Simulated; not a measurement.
## Geometry relaxation, with input and output: HfF₄

The run: geometry relaxation of HfF₄, SMILES F[Hf](F)(F)F. Method and program: CCSD/SBKJC-VDZ, RHF, core potentials SBKJC-VDZ.

A bond length was changed on purpose from its optimised value.

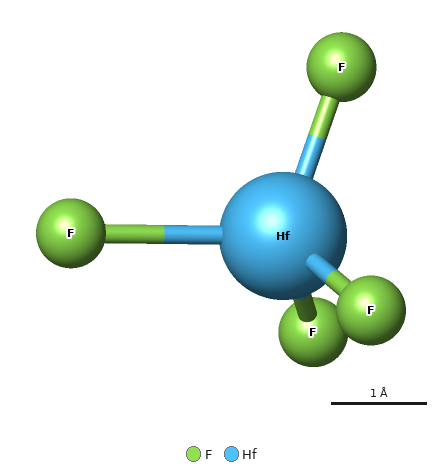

**Figure 1.** The starting structure (ball-and-stick view, seen at a tilt). Sticks mark near contacts.

Input
```yaml
crystal:
  periodic: [false, false, false]
  atoms:
    - {symbol: F, position_ang: [-1.090436, -0.134447, 1.993708]}
    - {symbol: Hf, position_ang: [-0.000000, 0.000000, -0.000000]}
    - {symbol: F, position_ang: [1.622880, -0.977200, 0.099740]}
    - {symbol: F, position_ang: [-1.093180, -0.727680, -1.368970]}
    - {symbol: F, position_ang: [0.379000, 1.816910, -0.392190]}
basis:
  gaussian:
    orbitals: SBKJC-VDZ.json
correlation:
  method: ccsd
accuracy: low
relax: {}
output: {orbitals: {seedname: orbitals}}
```

Hardware: 1 thread of Arm Neoverse V2, 24 GiB of memory available, shared host.

Launch command:
```bash
dft run input.yaml --threads 1 --pin off --max-ram 3480MiB --events-out events.jsonl --progress --plain --runs-dir runs
```

Output
```
The last accepted step is kept in runs//last_step.txt (removed where the run ends without a failure and the disk answers)
Functional definition: HF
  name "HF"
  exchange = exact_x
  correlation = 0
792 factors; integrals over basis functions are off by at most 5.3e-5 eV
mean field evaluation 1: about -3912.4622 eV, gradient 5.4e1 eV
mean field evaluation 2: about -3912.5343 eV, gradient 5.4e1 eV
mean field evaluation 4: about -3919.1786 eV, gradient 1.5e0 eV
mean field evaluation 8: about -3919.2276 eV, gradient 3.4e-4 eV
mean field evaluation 16: about -3919.0310 eV, gradient 1.4e0 eV
mean field -3919.22759792 eV, -144.0289576756 hartree, gradient 2.2e-6 eV, S^2 0.000000; 0 other end points of the search recorded, 0 dependent functions left out
reference -3919.22759792 eV, -144.0289576756 hartree; 20, 20 occupied and 43, 43 virtual orbitals, 792 factors
second order -15.95968024 eV of doubles, -0.00000000 eV of singles
cycle   1  -14.70788378 eV  change     1.3e0 eV  update   2.0e-1
cycle   2  -15.45441579 eV  change   -7.5e-1 eV  update   8.5e-2
cycle   3  -15.53698808 eV  change   -8.3e-2 eV  update   3.0e-2
cycle   4  -15.54906117 eV  change   -1.2e-2 eV  update   7.9e-3
cycle   5  -15.54712441 eV  change    1.9e-3 eV  update   2.6e-3
cycle   6  -15.54511440 eV  change    2.0e-3 eV  update   9.8e-4
cycle   7  -15.54505522 eV  change    5.9e-5 eV  update   4.1e-4
cycle   8  -15.54504685 eV  change    8.4e-6 eV  update   1.2e-4
cycle   9  -15.54506373 eV  change   -1.7e-5 eV  update   4.4e-5
cycle  10  -15.54508950 eV  change   -2.6e-5 eV  update   1.7e-5
cycle  11  -15.54508431 eV  change    5.2e-6 eV  update   7.2e-6
the calculation of the forces begins
relax step   1: F+E_penalty+E_count = -3934.77268222 eV  Δ(F+E_penalty+E_count) = +0.000e0 eV  max|allowed force component| = 4.063e0 eV/Å  Δτ_max = 0.0000 Å  (59 SCF iters, accepted)
these checks for a lower state are left out or cut short: starts, cluster_reference, orbital_swaps, neighbouring_geometries, increment
792 factors; integrals over basis functions are off by at most 3.8e-5 eV
mean field -3920.21474000 eV, -144.0652344781 hartree, gradient 3.1e-6 eV, S^2 0.000000; 0 other end points of the search recorded, 0 dependent functions left out
reference -3920.21474000 eV, -144.0652344781 hartree; 20, 20 occupied and 43, 43 virtual orbitals, 792 factors
second order -15.81172752 eV of doubles, -0.00000000 eV of singles
cycle   1  -14.61784452 eV  change     1.2e0 eV  update   1.9e-1
cycle   2  -15.32646765 eV  change   -7.1e-1 eV  update   7.7e-2
cycle   3  -15.40483041 eV  change   -7.8e-2 eV  update   2.6e-2
cycle   4  -15.41508477 eV  change   -1.0e-2 eV  update   5.9e-3
cycle   5  -15.41237809 eV  change    2.7e-3 eV  update   1.5e-3
cycle   6  -15.41160643 eV  change    7.7e-4 eV  update   6.6e-4
cycle   7  -15.41154095 eV  change    6.5e-5 eV  update   1.9e-4
cycle   8  -15.41152663 eV  change    1.4e-5 eV  update   7.0e-5
cycle   9  -15.41154059 eV  change   -1.4e-5 eV  update   1.8e-5
cycle  10  -15.41155126 eV  change   -1.1e-5 eV  update   5.9e-6
the calculation of the forces begins
mean field evaluation 32: about -3920.0271 eV, gradient 1.3e0 eV
relax step   2: F+E_penalty+E_count = -3935.62629126 eV  Δ(F+E_penalty+E_count) = -8.536e-1 eV  max|allowed force component| = 3.487e-1 eV/Å  Δτ_max = 0.1949 Å  (51 SCF iters, accepted)
these checks for a lower state are left out or cut short: starts, cluster_reference, orbital_swaps, neighbouring_geometries, increment
792 factors; integrals over basis functions are off by at most 3.9e-5 eV
mean field -3920.22877818 eV, -144.0657503715 hartree, gradient 2.9e-6 eV, S^2 0.000000; 0 other end points of the search recorded, 0 dependent functions left out
reference -3920.22877818 eV, -144.0657503715 hartree; 20, 20 occupied and 43, 43 virtual orbitals, 792 factors
second order -15.83054475 eV of doubles, -0.00000000 eV of singles
cycle   1  -14.63108769 eV  change     1.2e0 eV  update   1.9e-1
cycle   2  -15.34410839 eV  change   -7.1e-1 eV  update   7.8e-2
cycle   3  -15.42283882 eV  change   -7.9e-2 eV  update   2.7e-2
cycle   4  -15.43323809 eV  change   -1.0e-2 eV  update   6.0e-3
cycle   5  -15.43045949 eV  change    2.8e-3 eV  update   1.5e-3
cycle   6  -15.42971702 eV  change    7.4e-4 eV  update   6.5e-4
cycle   7  -15.42965428 eV  change    6.3e-5 eV  update   1.8e-4
cycle   8  -15.42964347 eV  change    1.1e-5 eV  update   6.7e-5
cycle   9  -15.42965857 eV  change   -1.5e-5 eV  update   1.6e-5
cycle  10  -15.42966840 eV  change   -9.8e-6 eV  update   5.2e-6
the calculation of the forces begins
relax step   3: F+E_penalty+E_count = -3935.65844658 eV  Δ(F+E_penalty+E_count) = -3.216e-2 eV  max|allowed force component| = 1.961e-1 eV/Å  Δτ_max = 0.0684 Å  (44 SCF iters, accepted)
these checks for a lower state are left out or cut short: starts, cluster_reference, orbital_swaps, neighbouring_geometries, increment
792 factors; integrals over basis functions are off by at most 3.8e-5 eV
mean field -3920.25672034 eV, -144.0667772270 hartree, gradient 3.0e-6 eV, S^2 0.000000; 0 other end points of the search recorded, 0 dependent functions left out
reference -3920.25672034 eV, -144.0667772270 hartree; 20, 20 occupied and 43, 43 virtual orbitals, 792 factors
second order -15.80379584 eV of doubles, -0.00000000 eV of singles
cycle   1  -14.61341227 eV  change     1.2e0 eV  update   1.9e-1
cycle   2  -15.31990601 eV  change   -7.1e-1 eV  update   7.6e-2
cycle   3  -15.39808202 eV  change   -7.8e-2 eV  update   2.6e-2
cycle   4  -15.40825662 eV  change   -1.0e-2 eV  update   5.8e-3
cycle   5  -15.40554138 eV  change    2.7e-3 eV  update   1.4e-3
cycle   6  -15.40482197 eV  change    7.2e-4 eV  update   6.3e-4
cycle   7  -15.40475576 eV  change    6.6e-5 eV  update   1.7e-4
cycle   8  -15.40474384 eV  change    1.2e-5 eV  update   6.4e-5
cycle   9  -15.40475869 eV  change   -1.5e-5 eV  update   1.6e-5
cycle  10  -15.40476807 eV  change   -9.4e-6 eV  update   5.0e-6
the calculation of the forces begins
relax step   4: F+E_penalty+E_count = -3935.66148841 eV  Δ(F+E_penalty+E_count) = -3.042e-3 eV  max|allowed force component| = 3.304e-2 eV/Å  Δτ_max = 0.0108 Å  (44 SCF iters, accepted)
these checks for a lower state are left out or cut short: starts, cluster_reference, orbital_swaps, neighbouring_geometries, increment
792 factors; integrals over basis functions are off by at most 3.8e-5 eV
mean field evaluation 64: about -3920.2533 eV, gradient 3.0e-6 eV
mean field -3920.25334362 eV, -144.0666531347 hartree, gradient 3.0e-6 eV, S^2 0.000000; 0 other end points of the search recorded, 0 dependent functions left out
reference -3920.25334362 eV, -144.0666531347 hartree; 20, 20 occupied and 43, 43 virtual orbitals, 792 factors
second order -15.80750739 eV of doubles, -0.00000000 eV of singles
cycle   1  -14.61587362 eV  change     1.2e0 eV  update   1.9e-1
cycle   2  -15.32326710 eV  change   -7.1e-1 eV  update   7.7e-2
cycle   3  -15.40151928 eV  change   -7.8e-2 eV  update   2.6e-2
cycle   4  -15.41172502 eV  change   -1.0e-2 eV  update   5.9e-3
cycle   5  -15.40900119 eV  change    2.7e-3 eV  update   1.4e-3
cycle   6  -15.40827858 eV  change    7.2e-4 eV  update   6.3e-4
cycle   7  -15.40821273 eV  change    6.6e-5 eV  update   1.7e-4
cycle   8  -15.40820125 eV  change    1.1e-5 eV  update   6.5e-5
cycle   9  -15.40821608 eV  change   -1.5e-5 eV  update   1.6e-5
cycle  10  -15.40822552 eV  change   -9.4e-6 eV  update   5.0e-6
the calculation of the forces begins
relax step   5: F+E_penalty+E_count = -3935.66156914 eV  Δ(F+E_penalty+E_count) = -8.073e-5 eV  max|allowed force component| = 2.400e-4 eV/Å  Δτ_max = 0.0012 Å  (44 SCF iters, accepted)
792 factors; integrals over basis functions are off by at most 3.8e-5 eV
mean field -3920.25334362 eV, -144.0666531347 hartree, gradient 3.0e-6 eV, S^2 0.000000; 1 other end points of the search recorded, 0 dependent functions left out
mean field evaluation 96: about -3920.2533 eV, gradient 3.0e-6 eV
reference -3920.25334362 eV, -144.0666531347 hartree; 20, 20 occupied and 43, 43 virtual orbitals, 792 factors
second order -15.80750739 eV of doubles, -0.00000000 eV of singles
cycle   1  -14.61587367 eV  change     1.2e0 eV  update   1.9e-1
cycle   2  -15.32326721 eV  change   -7.1e-1 eV  update   7.7e-2
cycle   3  -15.40151939 eV  change   -7.8e-2 eV  update   2.6e-2
cycle   4  -15.41172517 eV  change   -1.0e-2 eV  update   5.9e-3
cycle   5  -15.40900116 eV  change    2.7e-3 eV  update   1.4e-3
cycle   6  -15.40827871 eV  change    7.2e-4 eV  update   6.3e-4
cycle   7  -15.40821282 eV  change    6.6e-5 eV  update   1.7e-4
cycle   8  -15.40820117 eV  change    1.2e-5 eV  update   6.5e-5
cycle   9  -15.40821615 eV  change   -1.5e-5 eV  update   1.6e-5
cycle  10  -15.40822562 eV  change   -9.5e-6 eV  update   5.0e-6
```

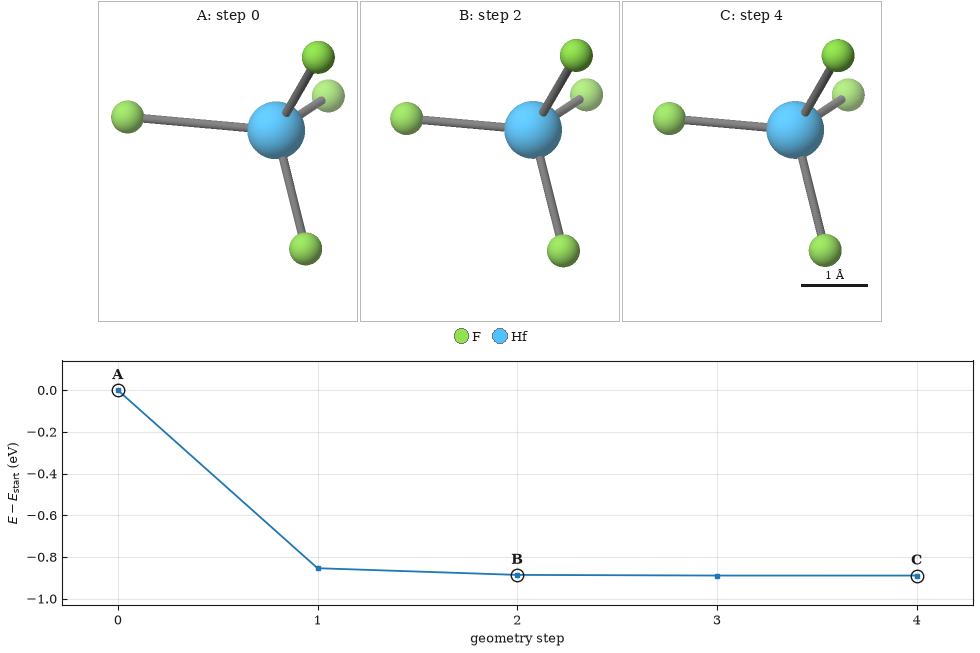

**Figure 2.** Frames of the relaxation (ball-and-stick view, seen at a tilt) above the curves, on which the letters mark them (the first geometry is step 0 here and step 1 in the log).

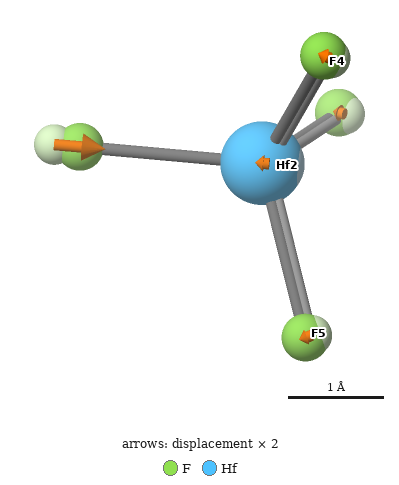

**Figure 3.** Start (faint) and end (solid) with the displacements as orange arrows, magnified 2 times (ball-and-stick view, seen at a tilt). The two geometries are laid on each other by the best rigid fit. F1 moves most after the best rigid fit: 0.27 Å. By element the largest moves are F 0.27 Å, Hf 0.08 Å. Among the contacts that change: F1–Hf2 2.276 → 1.929 Å, Hf2–F3 1.897 → 1.929 Å. The energy falls by 0.889 eV in 4 geometry steps. The largest force component goes from 4.1 to 0.00024 eV/Å. (Atoms are counted from 1 in the order of the input.)

```
the calculation of the forces begins
Total energy: -3935.66156924 eV, -144.6328949823 hartree
Atom 0 at    -0.960303    -0.118397     1.755771 Å, force    -0.000001    -0.000000     0.000001 eV/Å
Atom 1 at    -0.036353    -0.004484     0.066469 Å, force     0.000132     0.000016    -0.000240 eV/Å
Atom 2 at     1.613766    -0.998079     0.167854 Å, force    -0.000148     0.000075     0.000028 eV/Å
Atom 3 at    -1.147857    -0.744367    -1.325485 Å, force     0.000067     0.000055     0.000144 eV/Å
Atom 4 at     0.349012     1.842910    -0.332320 Å, force    -0.000050    -0.000146     0.000067 eV/Å
Dipole moment:    -0.000017    -0.000002     0.000031 e Å
```

Trajectory as extended XYZ (Å, eV, eV/Å), 5 frames, from step=1 to step=5
```
5
Properties=species:S:1:pos:R:3:forces:R:3 step=1 energy=-3934.77268
F    -1.0904   -0.1344    1.9937    1.8142   0.2237  -3.3170
Hf    0.0000    0.0000    0.0000   -2.2222  -0.2740   4.0626
F     1.6229   -0.9772    0.0997    0.5095  -0.2703  -0.0637
F    -1.0932   -0.7277   -1.3690   -0.2589  -0.1996  -0.4791
F     0.3790    1.8169   -0.3922    0.1575   0.5202  -0.2029
5
Properties=species:S:1:pos:R:3:forces:R:3 step=2 energy=-3935.62629
F    -0.9971   -0.1229    1.8230    0.0499   0.0062  -0.0913
Hf   -0.0678   -0.0084    0.1240    0.1907   0.0235  -0.3487
F     1.6017   -0.9685    0.1090   -0.0082  -0.0653   0.1824
F    -1.0883   -0.7214   -1.3456   -0.1564  -0.0516   0.1022
F     0.3698    1.7988   -0.3782   -0.0761   0.0873   0.1555
5
Properties=species:S:1:pos:R:3:forces:R:3 step=3 energy=-3935.65845
F    -0.9650   -0.1190    1.7644    0.1015   0.0125  -0.1855
Hf   -0.0373   -0.0046    0.0683    0.0055   0.0007  -0.0100
F     1.6198   -1.0010    0.1664   -0.1779   0.1049  -0.0052
F    -1.1503   -0.7465   -1.3315    0.1147   0.0780   0.1530
F     0.3511    1.8487   -0.3353   -0.0439  -0.1961   0.0478
5
Properties=species:S:1:pos:R:3:forces:R:3 step=4 energy=-3935.66149
F    -0.9598   -0.1183    1.7549   -0.0156  -0.0019   0.0285
Hf   -0.0364   -0.0045    0.0665   -0.0005  -0.0001   0.0009
F     1.6127   -0.9974    0.1677    0.0294  -0.0178   0.0021
F    -1.1471   -0.7439   -1.3247   -0.0200  -0.0133  -0.0246
F     0.3488    1.8417   -0.3322    0.0068   0.0330  -0.0069
5
Properties=species:S:1:pos:R:3:forces:R:3 step=5 energy=-3935.66157
F    -0.9603   -0.1184    1.7558    0.0000   0.0000   0.0000
Hf   -0.0364   -0.0045    0.0665    0.0001   0.0000  -0.0002
F     1.6138   -0.9981    0.1679   -0.0001   0.0001   0.0000
F    -1.1479   -0.7444   -1.3255    0.0001   0.0001   0.0001
F     0.3490    1.8429   -0.3323   -0.0001  -0.0001   0.0001
```

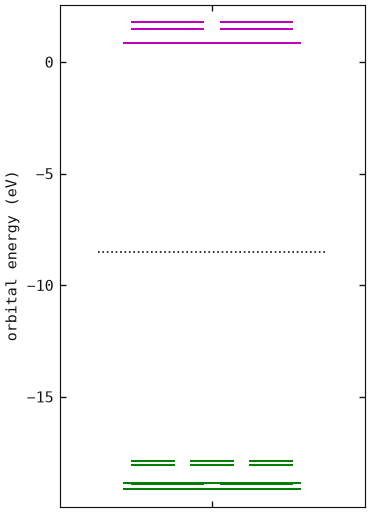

**Figure 4.** Orbital energies near the frontier (SCF reference); the dotted line parts filled from empty levels, and levels within 0.02 eV of each other stand side by side. Highest filled −17.86 eV, lowest empty 0.86 eV, 18.72 eV apart.

Summary

```json
{"quantity": "outcome", "value": "converged"}
{"quantity": "total energy", "value": "−144.632895 hartree"}
{"quantity": "SCF energy", "value": "−144.066653 hartree"}
{"quantity": "MP2 energy", "value": "−144.647568 hartree"}
{"quantity": "CCSD energy", "value": "−144.632895 hartree"}
{"quantity": "correlation energy", "value": "−0.566242 hartree"}
{"quantity": "basis functions", "value": "63"}
{"quantity": "largest force", "value": "0.000 eV/Å"}
{"quantity": "T1 diagnostic", "value": "0.019"}
{"quantity": "SCF solution under orbital rotations", "value": "stable"}
{"quantity": "HOMO of the SCF reference", "value": "−17.86 eV"}
{"quantity": "LUMO of the SCF reference", "value": "0.86 eV"}
{"quantity": "wall time", "value": "56 s"}
{"quantity": "peak memory", "value": "0.27 GiB"}
```

The input asks for low accuracy.
